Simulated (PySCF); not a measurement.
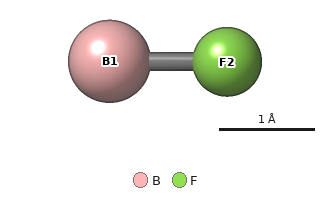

Figure 1. The structure as given in the input (ball-and-stick view, seen on its broad side; atoms are numbered from 1 in the order of the input). Bond lengths as drawn: B–F 1.24 Å.

# Geometry relaxation, with input and output: BF

BF (Boron monofluoride), computed with PBE0-D3(BJ)/def2-SVP geometry optimisation, gas phase (PySCF 2.14.0).

**What the program printed**
```
step   0  E = -124.42695300  max force = 0.020574
step   1  E = -124.42727583  max force = 0.006401
step   2  E = -124.42731371  max force = 0.000391
step   3  E = -124.42731438  max force = 0.000035
optimisation converged
```

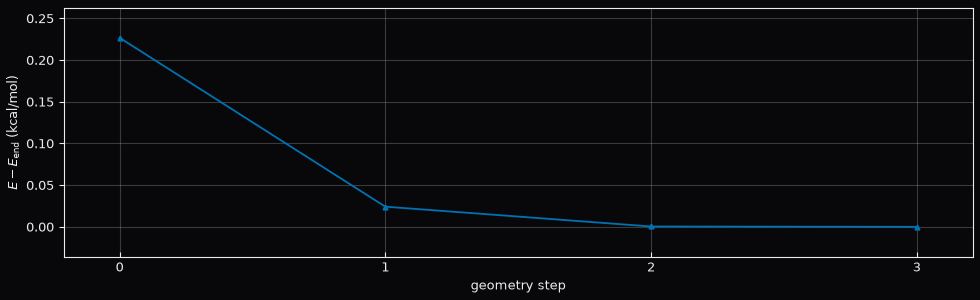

Figure 2. Progress of the relaxation, step by step (steps are counted from 0). Over 3 geometry steps the energy falls by 0.23 kcal/mol. Largest force component: 1.1 eV/Å at the start, 0.0018 eV/Å at the end. The largest moves after the best rigid fit, 0.009 Å, are those of B1 and F2. Largest moves by element: B 0.009 Å, F 0.009 Å. Distances before and after: B1–F2 1.244 → 1.263 Å. (Atoms are counted from 1 in the order of the input.)

The run was set up as follows.

**Input file**
```
{"job": {"xc": "PBE0", "basis": "def2-SVP", "d3": "d3bj", "grid": 1, "kind": "geom"}, "charge": 0, "multiplicity": 1}
B      0.624750    -0.005020    -0.006600
F     -0.619230     0.007560    -0.021700
```

The first line tells a small driver script what to run in PySCF; the rest is the geometry in Å.

**Results in brief**

| quantity | value |
| --- | --- |
| outcome | converged |
| total energy | −124.427314 hartree |
| dipole moment | 1.20 D |
| point group | C*v |
| hardware | 1 CPU thread, shared host |
| wall time | 0.8 s |
| peak memory | 0.22 GiB |
